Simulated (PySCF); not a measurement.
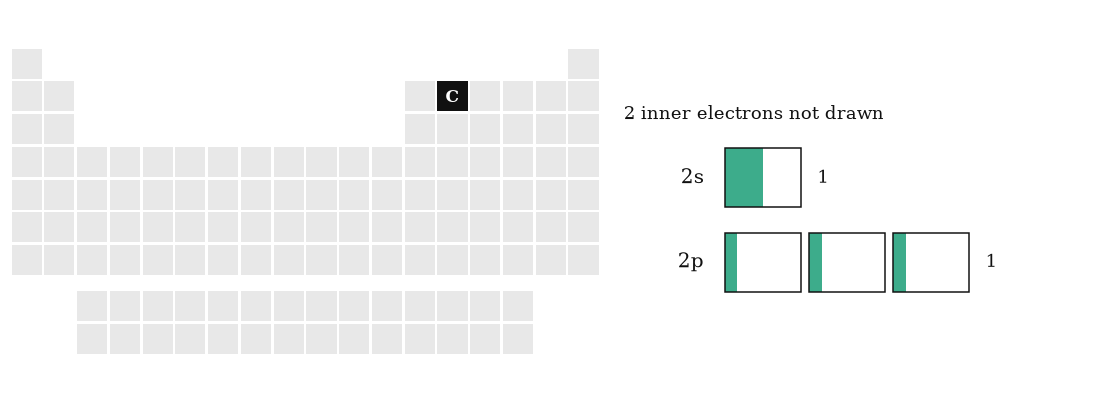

Fig. 1: Left, the place of carbon in the periodic table; right, the outer shells of the nominal configuration: a box for each of the 2l + 1 orbitals, shaded by the share of the shell that is filled, with the electron count at the right.

**C²⁺: atomic calculation**

System: C²⁺, configuration 1s2 2s1 2p1, multiplicity 3.
Method: unrestricted M06, aug-cc-pVDZ-DK, spin-free X2C-1e, Gaussian nucleus (PySCF).

### Input
```python
from pyscf import gto, scf, dft, mp, cc
import basis_set_exchange as bse
mol = gto.M(atom="C 0 0 0", charge=2, spin=2, symmetry="D2h",
            basis=gto.basis.parse(bse.get_basis("aug-cc-pVDZ-DK", elements=["C"], fmt="nwchem")),
            nucmod="G")
mf = dft.UKS(mol, xc="M06").sfx2c1e()
mf.irrep_nelec = {'Ag': (2, 1), 'B2u': (1, 0)}
mf.kernel()
```

The script is an equivalent of what the driver set up; the driver started from orbitals of its own, so the log can be shorter than this script's would be, and it computed the properties (radii, ⟨L²⟩, response) afterwards. It held the occupations shell by shell, which the script's counts by irreducible representation don't always enforce.

### The program's output (extracts)
```
damping factor = 0
level_shift factor = 0
DIIS = <class 'pyscf.scf.diis.CDIIS'>
diis_start_cycle = 1
diis_space = 10
diis_damp = 0
SCF conv_tol = 1e-09
SCF conv_tol_grad = None
number electrons alpha = 3  beta = 1
XC functionals = M06
    Y. Zhao and D. G. Truhlar.,  Theor. Chem. Acc. 120, 215 (2008)
    Y. Zhao and D. G. Truhlar.,  Theor. Chem. Acc. 120, 215 (2008)
cycle= 1 E= -36.3000051130606  delta_E= -0.000371  |g|= 0.0015  |ddm|= 0.0446
cycle= 2 E= -36.3000065355685  delta_E= -1.42e-06  |g|= 0.000152  |ddm|= 0.00468
cycle= 3 E= -36.3000065497651  delta_E= -1.42e-08  |g|= 5.26e-06  |ddm|= 0.000499
cycle= 4 E= -36.3000065497753  delta_E= -1.01e-11  |g|= 1.07e-06  |ddm|= 2.07e-05
converged SCF energy = -36.3000065497753  <S^2> = 2.0000058  2S+1 = 3.0000039
```

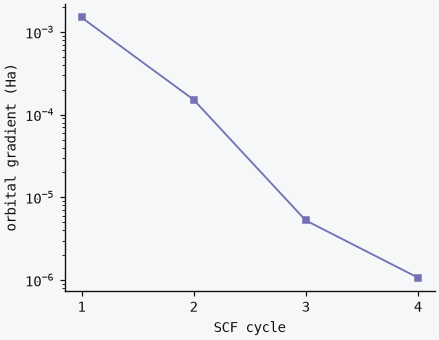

Fig. 2: Convergence: orbital gradient against the SCF cycle. The residual falls at every step. It goes from 0.0015 to 1.1×10⁻⁶ in 4 steps.

### Results in brief

```
      quantity                      value
       outcome                  converged
  total energy         −36.300007 hartree
          ⟨S²⟩                      2.000
          ⟨L²⟩                       2.00
SCF iterations                          4
      hardware  1 CPU thread, shared host
```

### Notes

This is not the ground configuration of the species.
